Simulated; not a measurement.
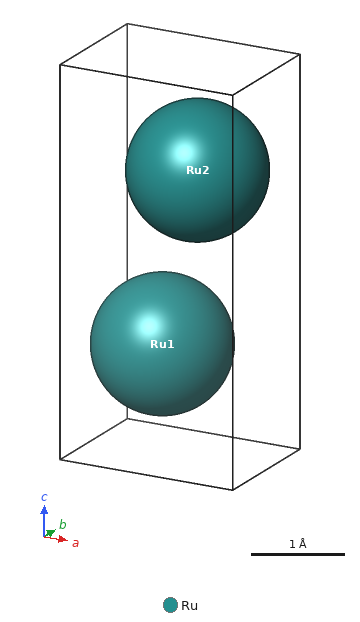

Figure 1. The starting structure (spheres-only view of the cell of the calculation, seen slightly off an axis; atoms are numbered from 1 in the order of the input).

Geometry relaxation, with input and output: Ru (part 1 of 2)

Ru (2 atoms in the cell), computed with DFT, LDA, PAW with the program's default frozen-core files, scalar-relativistic, no spin polarisation.

The structure was built on a prototype by a generator; it need not be a known phase. It belongs to a series of runs on one base structure; here: bulk cell relaxed. Figures and captions count atoms from 1; the log counts them from 0 in places.

Input
```yaml
crystal:
  lattice:
    - [2.684446372, 0.0, 0.0]
    - [-1.342223186, 2.3247987533, 0.0]
    - [0.0, 0.0, 4.3488031227]
  atoms:
    - { symbol: Ru, position: [0.3333333333, 0.6666666667, 0.25] }
    - { symbol: Ru, position: [0.6666666667, 0.3333333333, 0.75] }
kpoints:
  mp_grid: { grid: [19, 19, 10] }
scf:
  occupations: { method: fermi_dirac, width: 0.1 }
hamiltonian:
  xc: lda
  pseudopotentials: { kind: paw }
output:
  forces: true
  stress: true
relax:
  f_tol: 0.005
  max_steps: 40
  cell: {}
```

Run as:
```bash
dft run input.yaml --threads 2 --pin off --max-ram 4096MiB --backend cpu --events-out ev --progress --plain --runs-dir out
```

Output
```
Engine: dft, aarch64-unknown-linux-gnu
Pseudopotentials: kind: paw
Pseudopotential: Ru, paw, valence charge 16, recommended cutoff 420 eV (normal), Ru.paw
Functional definition: SPW92
  exchange = slater_x
  correlation = pw_c
Crystal: 2 atoms, lattice volume = 27.140 Å³
Basis set: ecut = 420 eV, 549 PW (Γ)
Bands: 20, of which v1, the nominal top of the filled ones, is band 16 counted from 1 (15 counted from 0)
Symmetry: 24 space group operations
Space group: P63/mmc (ITA 194), of the structure as read, at distance tolerance 3.0e-5 Å
k-points: 240 of 3610
Non-local potential: Ru, projectors of the file, l = 0: 3, l = 1: 2, l = 2: 2, l = 3: 1
PAW form: soft (Blöchl's): semilocal exchange-correlation on the pseudo side does not see the compensation charge
PAW frozen core: Ru, regenerated for the run's functional, and the local potential with it (the file was generated under x = pbe(κ = 0.804, μ = 0.2195149727645171), c = pbe(β = 0.06672455060314922))
PAW one-centre angular grid: Ru, 590 points (default); XC on 64 Gauss nodes
Initial density: superposition of atomic densities (neutral atoms: chi_scale 0, normalization atom), corrected by the library's trained network
Initial wavefunctions: pseudopotential atomic-orbital guess
Functional: x = slater, c = lda
SCF iter   1: F=—  HF=-11516.561972 eV  |F-HF|=—  |Δ(HF+E_count)|=         —  Δρ=9.86e-3  dr2=1.18e-2  ethr=1.77e-3  ⟨swp⟩=5.0  Hψ=44302  notcnv=0  defer=37
automatic band count: the SCF goes on with 24 bands, as 20 were too few: the levels above may hold too much charge
preconditioner: auto → none  [metal: Δε(μ)=0.009 eV  Ē_g=11.521 eV  σ=0.100 eV  W_gap=0.02  n_scr=8 (ndim 8)  ℏωp=28.5 eV  f_vac=0.000  D(μ)=1.54/eV (n_scr^D=22)  sad-step TF]
SCF iter   2: F=—  HF=-11516.560382 eV  |F-HF|=—  |Δ(HF+E_count)|=   1.59e-3  Δρ=5.27e-3  dr2=3.13e-3  ethr=3.69e-5  ⟨swp⟩=2.3  Hψ=8769  notcnv=0  defer=55
SCF iter   3: F=—  HF=-11516.559945 eV  |F-HF|=—  |Δ(HF+E_count)|=   4.37e-4  Δρ=3.27e-4  dr2=1.38e-5  ethr=9.79e-6  ⟨swp⟩=2.1  Hψ=7319  notcnv=0  defer=55
SCF iter   4: F=—  HF=-11516.559942 eV  |F-HF|=—  |Δ(HF+E_count)|=   3.31e-6  Δρ=7.18e-5  dr2=4.06e-7  ethr=4.31e-8  ⟨swp⟩=2.0  Hψ=9381  notcnv=0  defer=55
iter 5 did not close the SCF: its close was put off for the readings that it lacked (scf_convergence_deferred on its scf_iter line)
SCF iter   5: F=-11516.559942 eV  HF=-11516.559942 eV  |F-HF|=9.87e-9  |Δ(HF+E_count)|=   5.62e-7  Δρ=1.24e-5  dr2=1.40e-8  ethr=1.27e-9  ⟨swp⟩=2.2  Hψ=7854  notcnv=0  defer=55
SCF iter   6: F=-11516.559942 eV  HF=-11516.559942 eV  |F-HF|=6.73e-10  |Δ(HF+E_count)|=   5.52e-9  Δρ=3.66e-6  dr2=1.19e-9  ethr=4.38e-11  ⟨swp⟩=2.0  Hψ=18664  notcnv=0
SCF 1 converged in 6 iterations: F = -11516.559942 eV  dr2 = 1.19e-9
  greatest PAW one-centre occupation: 0.999 electrons in one spin orbital (limit 2), on the Ru atom at site 1 (counted from 0), in its partial waves of l = 0
relax step   1: F+E_penalty+E_count = -11516.55994224 eV  Δ(F+E_penalty+E_count) = +0.000e0 eV  max|allowed force component| = 1.388e-17 eV/Å  Δτ_max = 0.0000 Å  P = -12.143 GPa  Ω = 27.140 Å³  (6 SCF iters, dr2 threshold 1.00e-7 eV, accepted)
Crystal: 2 atoms, lattice volume = 25.262 Å³
Basis set: ecut = 420 eV, 511 PW (Γ)
Bands: 24, of which v1, the nominal top of the filled ones, is band 16 counted from 1 (15 counted from 0)
Initial density: handed on by an earlier stage of this run
Initial wavefunctions: those handed on with the density
iter 1 solved again at ethr=1.53e-5 eV; its pass at ethr=3.10e-3 eV (dr2=4.90e-3 eV) is discarded
SCF iter   1: F=—  HF=-11516.571133 eV  |F-HF|=—  |Δ(HF+E_count)|=         —  Δρ=6.00e-3  dr2=4.79e-3  ethr=1.53e-5  ⟨swp⟩=2.0  Hψ=34487  notcnv=0
preconditioner: auto → none  [metal: Δε(μ)=0.008 eV  Ē_g=12.289 eV  σ=0.100 eV  W_gap=0.02  n_scr=8 (ndim 8)  ℏωp=29.6 eV  f_vac=0.000  D(μ)=1.41/eV (n_scr^D=22)]
SCF iter   2: F=—  HF=-11516.570251 eV  |F-HF|=—  |Δ(HF+E_count)|=   8.82e-4  Δρ=2.76e-3  dr2=6.31e-4  ethr=1.50e-5  ⟨swp⟩=2.3  Hψ=7282  notcnv=0
SCF iter   3: F=—  HF=-11516.570225 eV  |F-HF|=—  |Δ(HF+E_count)|=   2.57e-5  Δρ=4.89e-4  dr2=3.27e-5  ethr=1.97e-6  ⟨swp⟩=1.1  Hψ=6142  notcnv=0
SCF iter   4: F=—  HF=-11516.570219 eV  |F-HF|=—  |Δ(HF+E_count)|=   5.96e-6  Δρ=5.91e-5  dr2=1.88e-7  ethr=1.02e-7  ⟨swp⟩=2.0  Hψ=9245  notcnv=0
iter 5 did not close the SCF: its close was put off for the readings that it lacked (scf_convergence_deferred on its scf_iter line)
SCF iter   5: F=-11516.570219 eV  HF=-11516.570219 eV  |F-HF|=1.51e-9  |Δ(HF+E_count)|=   8.28e-8  Δρ=5.73e-6  dr2=3.06e-9  ethr=5.88e-10  ⟨swp⟩=2.2  Hψ=9490  notcnv=0
SCF iter   6: F=-11516.570219 eV  HF=-11516.570219 eV  |F-HF|=1.09e-11  |Δ(HF+E_count)|=   1.02e-9  Δρ=1.13e-6  dr2=6.40e-11  ethr=9.55e-12  ⟨swp⟩=1.0  Hψ=16445  notcnv=0
SCF 2 converged in 6 iterations: F = -11516.570219 eV  dr2 = 6.40e-11
relax step   2: F+E_penalty+E_count = -11516.57021940 eV  Δ(F+E_penalty+E_count) = -1.028e-2 eV  max|allowed force component| = 2.544e-17 eV/Å  Δτ_max = 0.0000 Å  P = +14.603 GPa  Ω = 25.262 Å³  energy of the carried Pulay correction = +3.459e-4 eV  (6 SCF iters, dr2 threshold 2.00e-7 eV, accepted)
Crystal: 2 atoms, lattice volume = 26.271 Å³
Basis set: ecut = 420 eV, 537 PW (Γ)
iter 1 solved again at ethr=3.53e-6 eV; its pass at ethr=3.10e-3 eV (dr2=1.13e-3 eV) is discarded
SCF iter   1: F=—  HF=-11516.616314 eV  |F-HF|=—  |Δ(HF+E_count)|=         —  Δρ=3.02e-3  dr2=1.22e-3  ethr=3.53e-6  ⟨swp⟩=2.0  Hψ=36942  notcnv=0
preconditioner: auto → none  [metal: Δε(μ)=0.004 eV  Ē_g=11.870 eV  σ=0.100 eV  W_gap=0.01  n_scr=8 (ndim 8)  ℏωp=29.0 eV  f_vac=0.000  D(μ)=1.49/eV (n_scr^D=22)]
SCF iter   2: F=—  HF=-11516.616134 eV  |F-HF|=—  |Δ(HF+E_count)|=   1.80e-4  Δρ=1.42e-3  dr2=1.78e-4  ethr=3.53e-6  ⟨swp⟩=2.0  Hψ=7376  notcnv=0
SCF iter   3: F=—  HF=-11516.616135 eV  |F-HF|=—  |Δ(HF+E_count)|=   1.25e-6  Δρ=2.11e-4  dr2=6.77e-6  ethr=5.58e-7  ⟨swp⟩=1.0  Hψ=5773  notcnv=0
iter 4 did not close the SCF: its close was put off for the readings that it lacked (scf_convergence_deferred on its scf_iter line)
SCF iter   4: F=-11516.616135 eV  HF=-11516.616135 eV  |F-HF|=1.31e-8  |Δ(HF+E_count)|=   4.71e-7  Δρ=2.81e-5  dr2=3.82e-8  ethr=2.12e-8  ⟨swp⟩=2.3  Hψ=8279  notcnv=0
iter 5 did not close the SCF: its close was put off for the readings that it lacked (scf_convergence_deferred on its scf_iter line)
SCF iter   5: F=-11516.616135 eV  HF=-11516.616135 eV  |F-HF|=1.82e-11  |Δ(HF+E_count)|=   1.74e-8  Δρ=2.00e-6  dr2=2.36e-10  ethr=1.19e-10  ⟨swp⟩=1.8  Hψ=7511  notcnv=0
SCF iter   6: F=-11516.616135 eV  HF=-11516.616135 eV  |F-HF|=5.46e-12  |Δ(HF+E_count)|=  1.64e-11  Δρ=5.86e-7  dr2=2.94e-11  ethr=1.00e-12  ⟨swp⟩=1.3  Hψ=14936  notcnv=0
SCF 3 converged in 6 iterations: F = -11516.616135 eV  dr2 = 2.94e-11
relax step   3: F+E_penalty+E_count = -11516.61613478 eV  Δ(F+E_penalty+E_count) = -4.592e-2 eV  max|allowed force component| = 7.401e-17 eV/Å  Δτ_max = 0.0000 Å  P = -1.251 GPa  Ω = 26.271 Å³  energy of the carried Pulay correction = +1.567e-4 eV  (6 SCF iters, dr2 threshold 2.00e-7 eV, accepted)
Crystal: 2 atoms, lattice volume = 26.191 Å³
iter 1 solved again at ethr=4.31e-8 eV; its pass at ethr=3.10e-3 eV (dr2=1.38e-5 eV) is discarded
SCF iter   1: F=—  HF=-11516.616643 eV  |F-HF|=—  |Δ(HF+E_count)|=         —  Δρ=2.69e-4  dr2=9.89e-6  ethr=4.31e-8  ⟨swp⟩=3.2  Hψ=29674  notcnv=0
preconditioner: auto → none  [metal: Δε(μ)=0.005 eV  Ē_g=11.902 eV  σ=0.100 eV  W_gap=0.01  n_scr=8 (ndim 8)  ℏωp=29.0 eV  f_vac=0.000  D(μ)=1.48/eV (n_scr^D=22)]
SCF iter   2: F=—  HF=-11516.616641 eV  |F-HF|=—  |Δ(HF+E_count)|=   1.78e-6  Δρ=1.24e-4  dr2=1.38e-6  ethr=3.09e-8  ⟨swp⟩=2.2  Hψ=7417  notcnv=0
iter 3 did not close the SCF: its close was put off for the readings that it lacked (scf_convergence_deferred on its scf_iter line)
SCF iter   3: F=-11516.616641 eV  HF=-11516.616641 eV  |F-HF|=2.05e-8  |Δ(HF+E_count)|=   5.53e-8  Δρ=2.01e-5  dr2=5.42e-8  ethr=4.30e-9  ⟨swp⟩=1.0  Hψ=5760  notcnv=0
iter 4 did not close the SCF: its close was put off for the readings that it lacked (scf_convergence_deferred on its scf_iter line)
SCF iter   4: F=-11516.616641 eV  HF=-11516.616641 eV  |F-HF|=1.02e-10  |Δ(HF+E_count)|=   3.80e-9  Δρ=2.77e-6  dr2=3.66e-10  ethr=1.69e-10  ⟨swp⟩=2.2  Hψ=8615  notcnv=0
iter 5 did not close the SCF: its close was put off for the readings that it lacked (scf_convergence_deferred on its scf_iter line)
SCF iter   5: F=-11516.616641 eV  HF=-11516.616641 eV  |F-HF|=1.82e-12  |Δ(HF+E_count)|=  1.42e-10  Δρ=1.78e-7  dr2=2.60e-12  ethr=1.15e-12  ⟨swp⟩=1.6  Hψ=7033  notcnv=0
SCF iter   6: F=-11516.616641 eV  HF=-11516.616641 eV  |F-HF|=1.82e-12  |Δ(HF+E_count)|=  1.82e-12  Δρ=4.89e-8  dr2=2.43e-13  ethr=1.00e-12  ⟨swp⟩=1.0  Hψ=12480  notcnv=0
SCF 4 converged in 6 iterations: F = -11516.616641 eV  dr2 = 2.43e-13
relax step   4: F+E_penalty+E_count = -11516.61664137 eV  Δ(F+E_penalty+E_count) = -5.066e-4 eV  max|allowed force component| = 7.401e-17 eV/Å  Δτ_max = 0.0000 Å  P = -0.105 GPa  Ω = 26.191 Å³  energy of the carried Pulay correction = +1.715e-4 eV  (6 SCF iters, dr2 threshold 2.00e-7 eV, accepted)
Crystal: 2 atoms, lattice volume = 26.183 Å³
iter 1 solved again at ethr=4.01e-10 eV; its pass at ethr=3.10e-3 eV (dr2=1.28e-7 eV) is discarded
SCF iter   1: F=—  HF=-11516.616646 eV  |F-HF|=—  |Δ(HF+E_count)|=         —  Δρ=2.55e-5  dr2=8.43e-8  ethr=4.01e-10  ⟨swp⟩=3.1  Hψ=29046  notcnv=0
preconditioner: auto → none  [metal: Δε(μ)=0.006 eV  Ē_g=11.905 eV  σ=0.100 eV  W_gap=0.01  n_scr=8 (ndim 8)  ℏωp=29.0 eV  f_vac=0.000  D(μ)=1.48/eV (n_scr^D=22)]
iter 2 did not close the SCF: its close was put off for the readings that it lacked (scf_convergence_deferred on its scf_iter line)
SCF iter   2: F=-11516.616646 eV  HF=-11516.616646 eV  |F-HF|=1.22e-9  |Δ(HF+E_count)|=   1.46e-8  Δρ=1.18e-5  dr2=1.24e-8  ethr=2.64e-10  ⟨swp⟩=2.0  Hψ=7288  notcnv=0
iter 3 did not close the SCF: its close was put off for the readings that it lacked (scf_convergence_deferred on its scf_iter line)
SCF iter   3: F=-11516.616646 eV  HF=-11516.616646 eV  |F-HF|=2.00e-10  |Δ(HF+E_count)|=  4.91e-10  Δρ=1.79e-6  dr2=4.53e-10  ethr=3.89e-11  ⟨swp⟩=1.0  Hψ=5760  notcnv=0
iter 4 did not close the SCF: its close was put off for the readings that it lacked (scf_convergence_deferred on its scf_iter line)
SCF iter   4: F=-11516.616646 eV  HF=-11516.616646 eV  |F-HF|=1.82e-12  |Δ(HF+E_count)|=  4.00e-11  Δρ=2.77e-7  dr2=3.73e-12  ethr=1.41e-12  ⟨swp⟩=2.2  Hψ=8553  notcnv=0
iter 5 did not close the SCF: its close was put off for the readings that it lacked (scf_convergence_deferred on its scf_iter line)
SCF iter   5: F=-11516.616646 eV  HF=-11516.616646 eV  |F-HF|=0.00e0  |Δ(HF+E_count)|=  3.64e-12  Δρ=1.87e-8  dr2=2.47e-14  ethr=1.00e-12  ⟨swp⟩=1.0  Hψ=5760  notcnv=0
SCF iter   6: F=-11516.616646 eV  HF=-11516.616646 eV  |F-HF|=1.82e-12  |Δ(HF+E_count)|=  1.82e-12  Δρ=4.02e-9  dr2=2.53e-15  ethr=1.00e-12  ⟨swp⟩=1.0  Hψ=12480  notcnv=0
SCF 5 converged in 6 iterations: F = -11516.616646 eV  dr2 = 2.53e-15
```

Run time: the run behind this (2 atoms in its input) took 14 s of wall time on 2 threads of Arm Neoverse V2, with a peak memory of 0.4 GiB. The host was shared with other jobs. The program was a development build.
